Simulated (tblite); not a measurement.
# C2HF2O+ (SMILES [O+]#CC(F)F) at IPEA1-xTB

What is the vertical ionisation energy of C2HF2O+ at IPEA1-xTB? Input form: an ASE script.

The results are computed with tblite 0.8.0.

6 further runs of the same task are left out: 6 set aside as unsound or not needed.

### 1 The structure to begin with

C2HF2O+: 6 atoms, total charge +1, spin state singlet. As SMILES, `[O+]#CC(F)F`. Geometry: relaxed at GFN2-xTB.

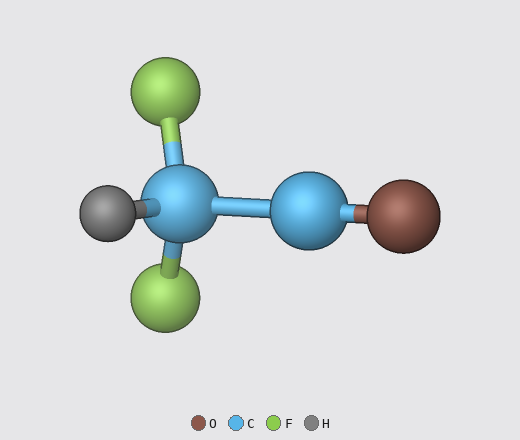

Viewed from a chosen angle; oxygen brown, carbon blue, fluorine green, hydrogen grey.

### 2 Energy and gradient at IPEA1-xTB

The input, job.py:

```python
# IPEA1-xTB energy and gradient with ASE
import json
import numpy as np
from ase import Atoms
from ase.units import Bohr
from tblite.ase import TBLite
from ase.units import Debye

system = Atoms(["O", "C", "C", "F", "F", "H"], positions=Bohr * np.array([
    [0.879573, -3.761934, 1.025063],
    [0.420105, -1.806370, 0.479839],
    [-0.193905, 0.859013, -0.167543],
    [-2.457683, 0.947830, -1.245972],
    [1.565789, 1.756066, -1.716741],
    [-0.213879, 2.005377, 1.625353],
]))
start = system.get_positions()

system.calc = TBLite(method="IPEA1-xTB", charge=1, accuracy=0.1, spin_polarization=1.0)
print(f"E: {system.get_potential_energy():.6f} eV")
print(f"Dipole: {np.linalg.norm(system.get_dipole_moment()) / Debye:.4f} D")
for a, q in zip(system, system.get_charges()):
    print(f"{a.symbol}{a.index + 1} {q:+.4f}")
print("Forces (eV/angstrom):")
for a, F in zip(system, system.get_forces()):
    print(f"{a.symbol:<2} {F[0]:11.6f} {F[1]:11.6f} {F[2]:11.6f}")
json.dump(dict(energy=system.get_potential_energy(), forces=system.get_forces().tolist(), dipole=system.get_dipole_moment().tolist(), charges=system.get_charges().tolist(),
               symbols=system.get_chemical_symbols(), start=start.tolist(), final=system.positions.tolist()), open("results.json", "w"))
```

The run is started by

```bash
python job.py
```

The log of the run:

```text
------------------------------------------------------------
  cycle        total energy    energy error   density error
------------------------------------------------------------
      1     -20.11440976611  -2.0283438E+01   3.0219009E-01
      2     -20.21017105042  -9.5761284E-02   2.3855242E-01
      3     -20.29238893196  -8.2217882E-02   1.3354607E-01
      4     -20.32412462526  -3.1735693E-02   3.6694086E-02
      5     -20.33660691376  -1.2482289E-02   1.7632380E-02
      6     -20.33836546259  -1.7585488E-03   1.8311197E-03
      7     -20.33839795637  -3.2493782E-05   4.8566899E-04
      8     -20.33839829086  -3.3448280E-07   2.6539032E-04
      9     -20.33839863221  -3.4134829E-07   1.5591957E-05
     10     -20.33839863319  -9.8537001E-10   7.6399911E-07
------------------------------------------------------------

 total:                                   0.010 sec
E: -553.436016 eV
Dipole: 4.6468 D
O1 +0.2147
C2 +0.3771
C3 +0.2952
F4 -0.0539
F5 -0.0542
H6 +0.2212
Forces (eV/angstrom):
O    -0.362066    1.575157   -0.383088
C     0.293495   -1.383667    0.168811
C    -0.149180    1.099435    0.471304
F     0.375604   -0.282402    0.154368
F    -0.204795   -0.396973    0.226667
H     0.046942   -0.611551   -0.638063
```

Wall time 0.33 s (1 thread of Intel Xeon at 2.70GHz, shared host).

### 3 Doublet [C2HF2O]2+ at the same level

The input, script.py:

```python
import json
import numpy as np
from ase import Atoms
from ase.units import Bohr
from tblite.ase import TBLite
from ase.units import Hartree
from ase.units import Debye

molecule = Atoms(["O", "C", "C", "F", "F", "H"], positions=Bohr * np.array([
    [0.879573, -3.761934, 1.025063],
    [0.420105, -1.806370, 0.479839],
    [-0.193905, 0.859013, -0.167543],
    [-2.457683, 0.947830, -1.245972],
    [1.565789, 1.756066, -1.716741],
    [-0.213879, 2.005377, 1.625353],
]))
start = molecule.get_positions()

molecule.calc = TBLite(
    method="IPEA1-xTB",
    charge=2,
    multiplicity=2,
    accuracy=0.1,
    spin_polarization=1.0,
    verbosity=0,
)
print(f"Potential energy: {molecule.get_potential_energy() / Hartree:.6f} Eh")
print(f"Dipole: {np.linalg.norm(molecule.get_dipole_moment()) / Debye:.4f} D")
for a, q in zip(molecule, molecule.get_charges()):
    print(f"{a.symbol}{a.index + 1} {q:+.4f}")
print("Forces (eV/angstrom):")
for a, F in zip(molecule, molecule.get_forces()):
    print(f"{a.symbol:<2} {F[0]:11.6f} {F[1]:11.6f} {F[2]:11.6f}")
json.dump(dict(energy=molecule.get_potential_energy(), forces=molecule.get_forces().tolist(), dipole=molecule.get_dipole_moment().tolist(), charges=molecule.get_charges().tolist(),
               symbols=molecule.get_chemical_symbols(), start=start.tolist(), final=molecule.positions.tolist()), open("results.json", "w"))
```

The run is started by

```bash
python script.py
```

The log of the run:

```text
Potential energy: -19.470376 Eh
Dipole: 3.4341 D
O1 +0.4229
C2 +0.4149
C3 +0.3740
F4 +0.1801
F5 +0.1799
H6 +0.4282
Forces (eV/angstrom):
O    -0.639985    2.606127   -0.964502
C     0.678822   -2.512353    1.494823
C    -0.369537   -0.244749   -3.705583
F     1.553727    0.189669    1.237004
F    -1.201571   -0.361231    1.562188
H    -0.021457    0.322537    0.376070
```

Run time: 0.33 s. Hardware: 1 thread of Intel Xeon at 2.70GHz, shared host.

### 4 Results

Level: IPEA1-xTB.

| quantity | value |
| --- | --- |
| singlet C2HF2O+: total energy | -20.33840 Eh |
| singlet C2HF2O+: largest force on an atom | 1.661 eV/Å |
| doublet [C2HF2O]2+: total energy | -19.47038 Eh |
| doublet [C2HF2O]2+: largest force on an atom | 3.732 eV/Å |
| vertical ionisation energy (to the doublet dication) | 23.620 eV |

What this shows: Removing an electron at fixed nuclei costs 23.62 eV (2279 kJ/mol). The largest force (singlet C2HF2O+) is 1.66 eV/Å: the shape isn't a stationary point for this species at this level. No empirical shift is applied, and without it xTB methods put this difference several eV too high.
